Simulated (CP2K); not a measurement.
# [NH2]− (SMILES [NH2-]): PM3

What is the vertical singlet–triplet gap of [NH2]− at PM3? 

Program for the calculation: CP2K 2026.2.

4 further runs of the same task are left out: 4 set aside as unsound or not needed.

## Step 1: The molecule

[NH2]− has 3 atoms, charge -1, and is taken as a singlet. As SMILES, `[NH2-]`. The shape is that of a PBE0-D4/def2-TZVPD optimisation.

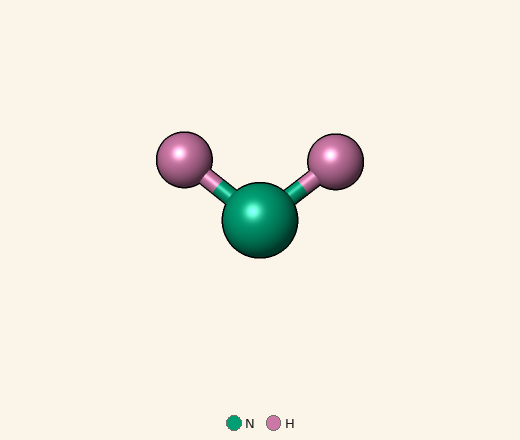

The structure, seen from a chosen angle (nitrogen teal, hydrogen pink).

## Step 2: A single-point energy at PM3

The input, calc.inp:

```
&global
    project calc
    run_type ENERGY
    print_level MEDIUM
&end global

&force_eval
    method QS
    &dft
        charge -1
        multiplicity 1
        &qs
            method PM3
            eps_default 1.0E-10
            &se
                &coulomb
                    cutoff [angstrom] 50
                    rc_range [angstrom] 0
                &end coulomb
                &exchange
                    cutoff [angstrom] 50
                    rc_range [angstrom] 0
                &end exchange
            &end se
        &end qs
        &poisson
            periodic NONE
            poisson_solver ANALYTIC
        &end poisson
        &scf
            scf_guess ATOMIC
            eps_scf 1.0E-07
            max_scf 150
            added_mos 2
            &diagonalization
                algorithm STANDARD
            &end diagonalization
            &mixing
                method DIRECT_P_MIXING
                alpha 0.4
            &end mixing
        &end scf
        &print
            &moments
                periodic F
                reference COM
                max_moment 1
            &end moments
            &mo ON
                energies T
                occupation_numbers T
                ndigits 6
                &each
                    qs_scf 0
                &end each
                add_last NUMERIC
            &end mo
            &hirshfeld OFF
            &end hirshfeld
        &end print
    &end dft
    &subsys
        &cell
            abc [angstrom] 10.8 11.4 10.5
            periodic NONE
        &end cell
        &coord
            N      0.342200    -0.203000     0.168700
            H      0.125500     0.801200     0.156000
            H     -0.467700    -0.598200    -0.324700
        &end coord
        &topology
            &center_coordinates
            &end center_coordinates
        &end topology
    &end subsys
&end force_eval
```

Launch:

```bash
$ OMP_NUM_THREADS=1 cp2k.psmp -i calc.inp -o calc.out
```

Standard output:

```text
CP2K| version string:                                       CP2K version 2026.2
[...]
 GLOBAL| Method name                                                        CP2K
[...]
 GLOBAL| Run type                                                         ENERGY
[...]
                             - Atoms:                                          3
[...]
                             - Spherical basis functions:                      6
[...]
 Number of electrons:                                                          8
[...]
     1 P_Mix/Diag. 0.40E+00    0.0     0.91565503        -5.5930651131 -5.59E+00
[...]
    12 DIIS/Diag.  0.40E-08    0.0     9.5814E-09        -7.0376818317 -4.12E-09
  *** SCF run converged in    12 steps ***
  Core-core repulsion energy [eV]:                            113.59512697616032
  Core Hamiltonian energy [eV]:                              -332.94405653815170
  Two-electron integral energy [eV]:                           55.68773555746835
  Electronic energy [eV]:                                    -305.10018875941751
  Total energy [eV]:                                         -191.50506178325716
  Atomic reference energy [eV]:                               193.17927365095906
  Heat of formation [kcal/mol]:                                38.60824591479713
[...]
 SE_DIPOLE| Moment [Debye]          1.23030463      -0.72987765       0.60651978
 SE_DIPOLE| Derivative [a.u.]       0.00000000       0.00000000       0.00000000
 ENERGY| Total FORCE_EVAL ( QS ) energy [hartree]             -7.037681831720441
[...]
```

Wall time 0.24 s (1 thread of Arm Neoverse V1, shared host).

## Step 3: The triplet, same level

The input, run.inp:

```
&GLOBAL
 PROJECT_NAME run
 RUN_TYPE ENERGY
 PRINT_LEVEL MEDIUM
&END GLOBAL

&FORCE_EVAL
 METHOD Quickstep
 &DFT
  CHARGE -1
  MULTIPLICITY 3
  UKS T
  &QS
   METHOD PM3
   EPS_DEFAULT 1.0E-10
   &SE
    &COULOMB
     CUTOFF [angstrom] 50
     RC_RANGE [angstrom] 0
    &END COULOMB
    &EXCHANGE
     CUTOFF [angstrom] 50
     RC_RANGE [angstrom] 0
    &END EXCHANGE
   &END SE
  &END QS
  &POISSON
   PERIODIC NONE
   POISSON_SOLVER ANALYTIC
  &END POISSON
  &SCF
   SCF_GUESS ATOMIC
   EPS_SCF 1.0E-07
   MAX_SCF 150
   ADDED_MOS 2
   &DIAGONALIZATION
    ALGORITHM STANDARD
   &END DIAGONALIZATION
   &MIXING
    METHOD DIRECT_P_MIXING
    ALPHA 0.4
   &END MIXING
  &END SCF
  &PRINT
   &MOMENTS
    PERIODIC F
    REFERENCE COM
    MAX_MOMENT 1
   &END MOMENTS
   &MO ON
    ENERGIES T
    OCCUPATION_NUMBERS T
    NDIGITS 6
    &EACH
     QS_SCF 0
    &END EACH
    ADD_LAST NUMERIC
   &END MO
   &HIRSHFELD OFF
   &END HIRSHFELD
  &END PRINT
 &END DFT
 &SUBSYS
  &CELL
   ABC 10.8 11.4 10.5
   PERIODIC NONE
  &END CELL
  &COORD
   N      0.342200    -0.203000     0.168700
   H      0.125500     0.801200     0.156000
   H     -0.467700    -0.598200    -0.324700
  &END COORD
  &TOPOLOGY
   &CENTER_COORDINATES
   &END CENTER_COORDINATES
  &END TOPOLOGY
 &END SUBSYS
&END FORCE_EVAL
```

Launch:

```bash
$ OMP_NUM_THREADS=1 cp2k.psmp -i run.inp > run.out 2>&1
```

Standard output:

```text
CP2K| version string:                                       CP2K version 2026.2
[...]
 GLOBAL| Method name                                                        CP2K
[...]
 GLOBAL| Run type                                                         ENERGY
[...]
 *** WARNING in qs_environment.F:2210 :: More added MOs requested than     ***
 *** available. The full set of unoccupied MOs will be used. Use           ***
 *** 'ADDED_MOS -1' to always use all available MOs and to get rid of this ***
[...]
                             - Atoms:                                          3
[...]
                             - Spherical basis functions:                      6
[...]
 Number of electrons:                                                          5
[...]
     1 P_Mix/Diag. 0.40E+00    0.0     0.57261938        -5.5930651131 -5.59E+00
[...]
    69 DIIS/Diag.  0.86E-07    0.0     0.00000010        -6.9170917886 -8.53E-14
  *** SCF run converged in    69 steps ***
  Core-core repulsion energy [eV]:                            113.59512697616032
  Core Hamiltonian energy [eV]:                              -318.15592743026770
  Two-electron integral energy [eV]:                           32.67432124723467
  Electronic energy [eV]:                                    -301.81876680665039
  Total energy [eV]:                                         -188.22363983049007
  Atomic reference energy [eV]:                               193.17927365095906
  Heat of formation [kcal/mol]:                               114.27963980865628
[...]
 SE_DIPOLE| Moment [Debye]         -0.06043271       0.03555070      -0.02982468
 SE_DIPOLE| Derivative [a.u.]       0.00000000       0.00000000       0.00000000
 ENERGY| Total FORCE_EVAL ( QS ) energy [hartree]             -6.917091788594925
[...]
```

Run time: 0.36 s. Hardware: 1 thread of Arm Neoverse V1, shared host.

## Step 4: What came out

At PM3:

```
                                        quantity           value
                           singlet: total energy     -7.03768 Eh
                            singlet: HOMO energy        -0.28 eV
                            singlet: LUMO energy        12.89 eV
                          singlet: HOMO–LUMO gap        13.17 eV
                      singlet: heat of formation   38.6 kcal/mol
                           triplet: total energy     -6.91709 Eh
     triplet: HOMO energy (highest over α and β)         3.27 eV
      triplet: LUMO energy (lowest over α and β)         9.79 eV
                      triplet: heat of formation  114.3 kcal/mol
vertical energy of the triplet above the singlet        3.281 eV
```

At this shape the triplet lies 3.28 eV (317 kJ/mol) above the singlet. The HOMO (triplet) lies at positive energy, 3.27 eV: the electron is unbound at this level or held by a compact basis; values depend on the basis.
